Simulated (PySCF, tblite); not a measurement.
# C4H8O2: changes of charge, part 2 of 3

tblite 0.8.0 and PySCF 2.14.0. Atoms count from 0. The steps go on from the part before.

## Step 6: Single point (C4H8O2): wB97X-D3(BJ)/ma-def2-TZVP

Geometry: PBE0-D3(BJ)/def2-SVP.

The job: settings as JSON, then the geometry in Å.

```
{"job": {"kind": "sp", "xc": "wB97X", "basis": "ma-def2-TZVP", "d3": "d3bj", "grid": 2}, "charge": 0, "multiplicity": 1}
C     -1.181921    -1.205170     0.092045
C     -0.270189    -0.001602     0.173053
C     -0.399068     0.944406    -1.004270
O      1.076468    -0.515874     0.229864
C      1.989921     0.220567     0.850476
O      1.809191     1.283695     1.373408
H     -2.233239    -0.884586     0.059895
H     -1.044498    -1.857635     0.965971
H     -0.969487    -1.792247    -0.814337
H     -0.447708     0.555969     1.106598
H      0.271933     1.806006    -0.882104
H     -0.151392     0.427948    -1.944183
H     -1.429592     1.322151    -1.077035
H      2.966453    -0.308068     0.816528
```

Output:

```text
coarse grid: 11480 points
cycle   1  E = -307.7788820256  dE =  9.786e-01  |g| = 9.146e-01  |ddm| = 2.591e+00
cycle   2  E = -307.7170153541  dE =  6.187e-02  |g| = 1.163e+00  |ddm| = 1.345e+00
cycle   3  E = -307.9388744021  dE = -2.219e-01  |g| = 1.197e-01  |ddm| = 7.372e-01
cycle   4  E = -307.9407716359  dE = -1.897e-03  |g| = 6.545e-02  |ddm| = 1.029e-01
cycle   5  E = -307.9415018121  dE = -7.302e-04  |g| = 9.814e-03  |ddm| = 5.284e-02
cycle   6  E = -307.9415265855  dE = -2.477e-05  |g| = 3.464e-03  |ddm| = 1.601e-02
cycle   7  E = -307.9415304745  dE = -3.889e-06  |g| = 8.833e-04  |ddm| = 6.127e-03
final grid: 110224 points
cycle   8  E = -307.9342347784  dE = -5.351e-05  |g| = 6.327e-03  |ddm| = 5.321e-02
cycle   9  E = -307.9342346488  dE =  1.297e-07  |g| = 6.519e-03  |ddm| = 8.923e-03
cycle  10  E = -307.9342412342  dE = -6.585e-06  |g| = 4.177e-04  |ddm| = 3.393e-03
cycle  11  E = -307.9342412644  dE = -3.025e-08  |g| = 2.358e-04  |ddm| = 7.753e-04
cycle  12  E = -307.9342412760  dE = -1.159e-08  |g| = 6.281e-05  |ddm| = 2.373e-04
cycle  13  E = -307.9342412768  dE = -7.642e-10  |g| = 3.078e-05  |ddm| = 7.504e-05
converged SCF energy = -307.9342412768
```

Run time: 21 s. Hardware: 1 thread of Arm Neoverse V2, shared host.

Orbitals, density, ELF and potential are computed afterwards from the orbital file.

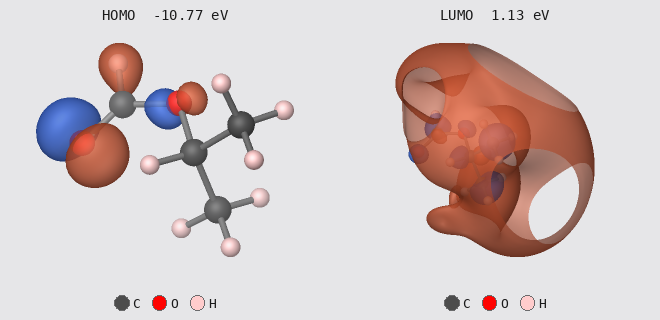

wB97X/ma-def2-TZVP orbitals near the gap, drawn at the value that encloses 70 % of each; the two colours are the two signs. The LUMO is diffuse and is cut off by the edge of the grid.

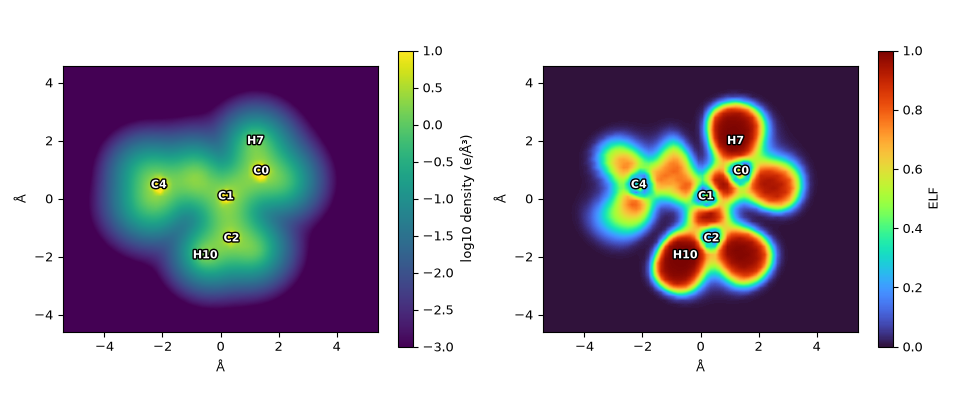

Density (left) and ELF (right) in a plane through or near 6 of the atoms.

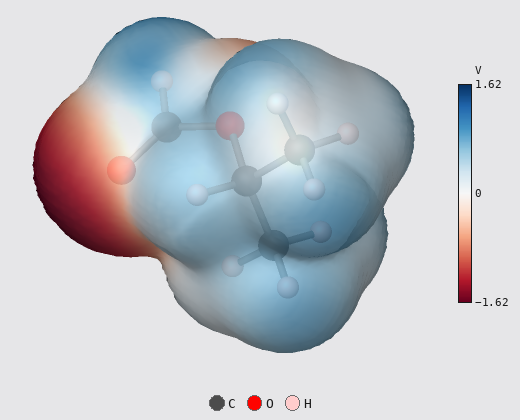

Electrostatic potential on the surface of density 0.002 e/bohr³; red is low, blue high. It runs from -1.62 V near O5 to 1.07 V near H13.

## Step 7: Single point (C₄H₈O₂+ (doublet)): wB97X-D3(BJ)/ma-def2-TZVP

Geometry: PBE0-D3(BJ)/def2-SVP, that of another charge or spin state.

The job, as its differences from that of step 6:

```diff
@@ -1,2 +1,2 @@
-{"job": {"kind": "sp", "xc": "wB97X", "basis": "ma-def2-TZVP", "d3": "d3bj", "grid": 2}, "charge": 0, "multiplicity": 1}
+{"job": {"kind": "sp", "xc": "wB97X", "basis": "ma-def2-TZVP", "d3": "d3bj", "grid": 2}, "charge": 1, "multiplicity": 2}
 C     -1.181921    -1.205170     0.092045
```

Output:

```text
final grid: 110224 points
cycle   1  E = -307.5384825748  dE = -7.851e-10  |g| = 1.079e-05  |ddm| = 3.722e-05
converged SCF energy = -307.5384825748
```

Run time: 1.9 min. Hardware: 1 thread of Arm Neoverse V2, shared host; peak memory 1.4 GiB.

## Step 8: Optimising the geometry with GFN2-xTB

This step treats C4H8O2+ (doublet), labelled `CC(C)[O+]C=O` (the label fixes atoms and charge, not where charge and spin sit).

The job: settings as JSON, then the geometry in Å.

```
{"job": {"kind": "relax", "xc": "GFN2-xTB", "basis": "xTB"}, "charge": 1, "multiplicity": 2}
C     -1.165700    -1.211300     0.086800
C     -0.280900     0.007100     0.150000
C     -0.381600     0.936800    -1.001100
O      1.074000    -0.501300     0.209300
C      1.986700     0.216700     0.861800
O      1.798200     1.282000     1.364600
H     -2.232800    -0.878800     0.048900
H     -1.033100    -1.848600     0.971000
H     -0.960500    -1.799100    -0.815600
H     -0.457100     0.553300     1.111900
H      0.265000     1.802000    -0.889000
H     -0.159800     0.421200    -1.944300
H     -1.440800     1.324500    -1.060400
H      2.973900    -0.310000     0.807700
```

Output:

```text
step      E/eV     max force
  0    -550.65595    1.926
  1    -550.77307    0.645
  2    -550.79365    0.536
  3    -550.81454    0.468
  4    -550.82399    0.338
  5    -550.82999    0.253
  6    -550.83778    0.201
  7    -550.84227    0.189
  8    -550.84571    0.140
  9    -550.84732    0.103
 10    -550.84886    0.101
 11    -550.85055    0.128
 12    -550.85248    0.143
 13    -550.85448    0.135
 14    -550.85694    0.147
 15    -550.86063    0.235
 16    -550.86599    0.337
 17    -550.87162    0.295
 18    -550.87612    0.235
 19    -550.88022    0.205
 20    -550.88661    0.302
 21    -550.89420    0.464
 22    -550.90023    0.440
 23    -550.90454    0.337
 24    -550.90825    0.123
 25    -550.90967    0.104
 26    -550.91243    0.127
 27    -550.91436    0.124
 28    -550.91690    0.143
 29    -550.91964    0.163
 30    -550.92324    0.139
 31    -550.92760    0.193
 32    -550.93289    0.187
 33    -550.93839    0.229
 34    -550.94331    0.175
 35    -550.94754    0.163
 36    -550.94959    0.558
 37    -550.95529    0.220
 38    -550.95936    0.198
 39    -550.96378    0.105
 40    -550.96485    0.110
 41    -550.96609    0.087
 42    -550.96715    0.073
 43    -550.96783    0.055
 44    -550.96825    0.059
 45    -550.96866    0.060
 46    -550.96913    0.059
 47    -550.96960    0.054
 48    -550.96995    0.067
 49    -550.97019    0.052
 50    -550.97037    0.032
 51    -550.97050    0.024
 52    -550.97057    0.027
 53    -550.97061    0.026
 54    -550.97065    0.021
 55    -550.97071    0.024
 56    -550.97076    0.020
 57    -550.97080    0.013
 58    -550.97083    0.012
 59    -550.97085    0.011
 60    -550.97087    0.011
 61    -550.97089    0.009
```

Step by step: (not every step is listed)

```csv
step,energy from step 0 (eV),largest force (eV/Å)
0,0.0000,1.9263
1,-0.1171,0.6447
2,-0.1377,0.5364
3,-0.1586,0.4682
4,-0.1680,0.3375
5,-0.1740,0.2530
6,-0.1818,0.2011
7,-0.1863,0.1895
8,-0.1898,0.1404
12,-0.1965,0.1426
16,-0.2100,0.3373
20,-0.2307,0.3025
24,-0.2523,0.1226
28,-0.2610,0.1426
32,-0.2769,0.1872
36,-0.2936,0.5581
40,-0.3089,0.1098
44,-0.3123,0.0592
48,-0.3140,0.0672
52,-0.3146,0.0266
56,-0.3148,0.0199
57,-0.3149,0.0134
58,-0.3149,0.0122
59,-0.3149,0.0112
60,-0.3149,0.0107
61,-0.3149,0.0087
```

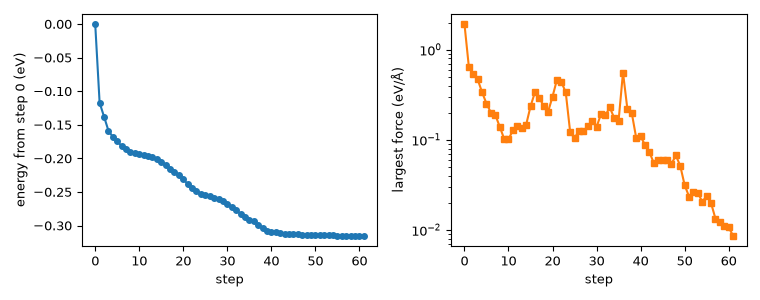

Energy and force, step by step.

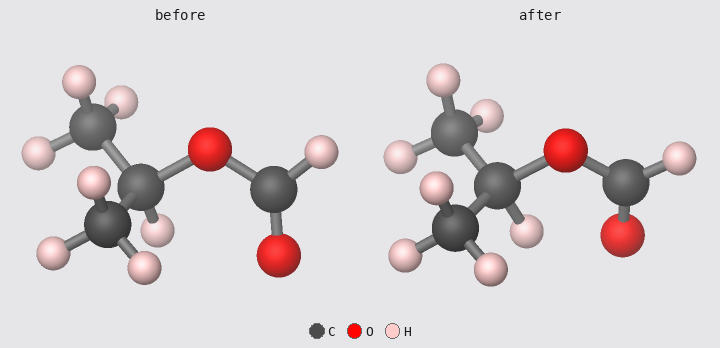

The geometry before (left) and after (right).

Distances of close pairs at the start and the end, largest changes first:

```csv
bond,before (Å),after (Å),change (Å)
C1–H9,1.120,1.179,+0.059
C2–H12,1.129,1.088,-0.042
O3–C4,1.332,1.292,-0.040
C0–H6,1.118,1.087,-0.031
C4–H13,1.120,1.101,-0.020
C4–O5,1.193,1.211,+0.018
C0–C1,1.507,1.494,-0.014
C1–C2,1.483,1.494,+0.011
```

The final coordinates are the input of the step that follows.

## Step 9: Harmonic vibrations with GFN2-xTB

The job: settings as JSON, then the geometry in Å.

```
{"job": {"kind": "ir", "xc": "GFN2-xTB", "basis": "xTB"}, "charge": 1, "multiplicity": 2}
C     -1.092131    -1.131764     0.174934
C     -0.166244     0.020395    -0.039287
C     -0.476264     0.999358    -1.124394
O      1.224326    -0.410994    -0.080447
C      1.888958     0.044451     0.929222
O      1.371070     0.734632     1.779578
H     -2.132729    -0.825659     0.102413
H     -0.920082    -1.637281     1.127016
H     -0.898073    -1.889892    -0.595960
H     -0.115048     0.632376     0.967132
H      0.198112     1.856135    -1.117610
H     -0.337930     0.512333    -2.098944
H     -1.508336     1.338470    -1.069235
H      2.949887    -0.247946     0.947161
```

Output:

```text
mode    cm-1     km/mol
  1      79.0      2.34
  2     118.1      1.98
  3     162.6      1.85
  4     230.1     14.93
  5     281.1      4.84
  6     350.0      3.03
  7     481.2     21.51
  8     490.8     39.52
  9     730.7      7.91
 10     853.5      8.02
 11     872.1      4.98
 12     925.0      0.09
 13     936.8      2.34
 14     956.5      0.18
 15    1017.2     19.89
 16    1083.1     50.24
 17    1104.1     71.48
 18    1150.8     42.68
 19    1178.2     14.00
 20    1216.9    209.37
 21    1247.5     37.72
 22    1303.6     25.39
 23    1319.9     68.59
 24    1326.7    244.54
 25    1369.9     55.50
 26    1405.2      6.97
 27    1423.1     28.59
 28    1660.8    201.96
 29    2056.0     83.23
 30    2863.0    165.58
 31    2903.5     81.55
 32    2913.7     93.07
 33    3001.5     55.26
 34    3019.0     29.51
 35    3048.4     11.34
 36    3060.2     11.45
ZPE 287.941  H(298)-E 309.575  G(298)-E 205.320 kJ/mol  S 349.67 J/(mol K)
```

Which atoms move in the most intense modes:

```csv
cm⁻¹,km/mol,atoms
1104,71.5,H9 82 %
1217,209.4,"C1 60 %, C2 11 %, C0 11 %"
1327,244.5,"H10 28 %, H7 26 %, H11 19 %, H8 15 %"
1661,202.0,"C4 59 %, O5 37 %"
2056,83.2,H9 95 %
2863,165.6,H13 93 %
2904,81.5,"H8 52 %, H11 40 %"
2914,93.1,"H11 52 %, H8 39 %"
```

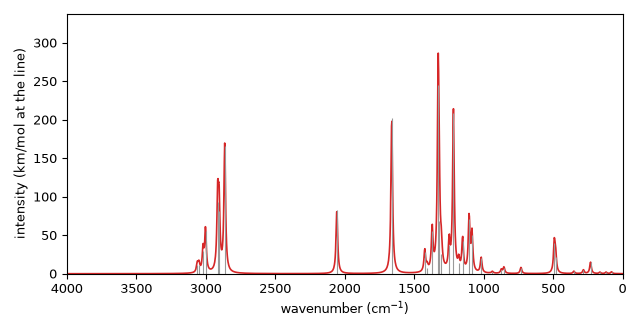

The infrared spectrum from these modes, unscaled. Lines are broadened to a width of 14 cm⁻¹ (Lorentzian).

## Step 10: Relaxing the molecule at PBE0-D3(BJ)/def2-SVP

This step treats C4H8O2+ (doublet), labelled `CC(C)[O+]C=O` (the label fixes atoms and charge, not where charge and spin sit).

The job, as its differences from that of step 9:

```diff
@@ -1,2 +1,2 @@
-{"job": {"kind": "ir", "xc": "GFN2-xTB", "basis": "xTB"}, "charge": 1, "multiplicity": 2}
+{"job": {"xc": "PBE0", "basis": "def2-SVP", "d3": "d3bj", "grid": 1, "kind": "geom"}, "charge": 1, "multiplicity": 2}
 C     -1.092131    -1.131764     0.174934
```

Output:

```text
step   0  E = -306.75909122  max force = 0.041892
step   1  E = -306.76489976  max force = 0.019383
step   2  E = -306.75707740  max force = 0.059589
step   3  E = -306.76364144  max force = 0.043253
step   4  E = -306.76683471  max force = 0.024427
step   5  E = -306.76896114  max force = 0.029783
step   6  E = -306.77351210  max force = 0.034810
step   7  E = -306.77647254  max force = 0.049204
step   8  E = -306.77616226  max force = 0.087495
step   9  E = -306.78318313  max force = 0.037906
step  10  E = -306.78658760  max force = 0.021716
step  11  E = -306.78676773  max force = 0.039873
step  12  E = -306.78914673  max force = 0.008799
step  13  E = -306.79016465  max force = 0.005861
step  14  E = -306.79101271  max force = 0.002649
step  15  E = -306.79121376  max force = 0.001731
step  16  E = -306.79127356  max force = 0.002159
step  17  E = -306.79130695  max force = 0.002088
step  18  E = -306.79133693  max force = 0.000823
step  19  E = -306.79135126  max force = 0.000580
step  20  E = -306.79135871  max force = 0.000754
step  21  E = -306.79136913  max force = 0.000946
step  22  E = -306.79138105  max force = 0.000760
step  23  E = -306.79139159  max force = 0.000502
step  24  E = -306.79139450  max force = 0.000164
optimisation converged
```

Wall time 3.6 min (1 thread of Arm Neoverse V2, shared host).

Along the way: (the energy doesn't fall at every step)

```csv
step,energy from step 0 (eV),largest force component (eV/Å)
0,0.0000,2.1542
1,-0.1581,0.9967
2,0.0548,3.0642
3,-0.1238,2.2242
4,-0.2107,1.2561
5,-0.2686,1.5315
6,-0.3924,1.7900
7,-0.4730,2.5302
8,-0.4645,4.4992
9,-0.6556,1.9492
10,-0.7482,1.1167
11,-0.7531,2.0504
12,-0.8179,0.4525
13,-0.8456,0.3014
14,-0.8686,0.1362
15,-0.8741,0.0890
16,-0.8757,0.1110
17,-0.8766,0.1074
18,-0.8775,0.0423
19,-0.8778,0.0298
20,-0.8780,0.0388
21,-0.8783,0.0486
22,-0.8787,0.0391
23,-0.8789,0.0258
24,-0.8790,0.0084
```

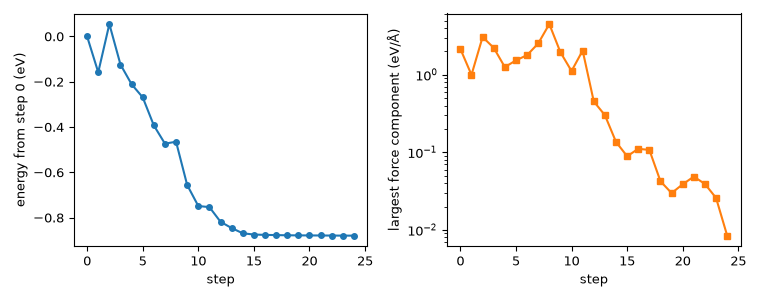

Energy and force, step by step.

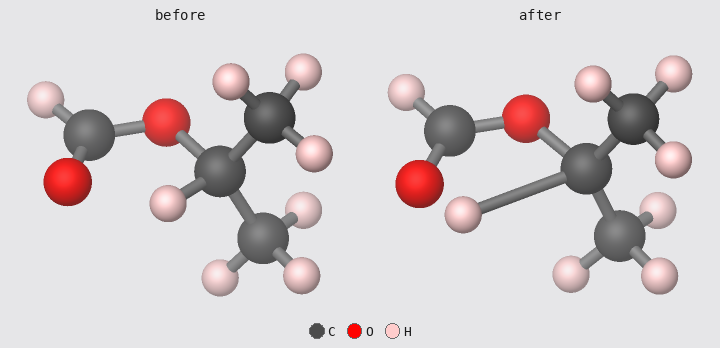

The geometry before (left) and after (right).

Close pairs (by a distance rule), those that changed most:

```csv
bond,before (Å),after (Å),change (Å)
C1–H9,1.179,2.250,+1.071
O5–H9,1.697,0.986,-0.711
C4–O5,1.211,1.266,+0.055
O3–C4,1.292,1.259,-0.033
C0–C1,1.494,1.475,-0.019
C1–C2,1.494,1.477,-0.017
C0–H6,1.087,1.099,+0.011
C2–H12,1.088,1.099,+0.011
```

The end geometry stands in the next job.

```csv
at the end point,value
point group (found at 0.08 Å tolerance),C1
"rotational constants (GHz, main isotopes)","5.618, 2.559, 2.238"
⟨S²⟩,0.754
```

[end of part 2 of 3]
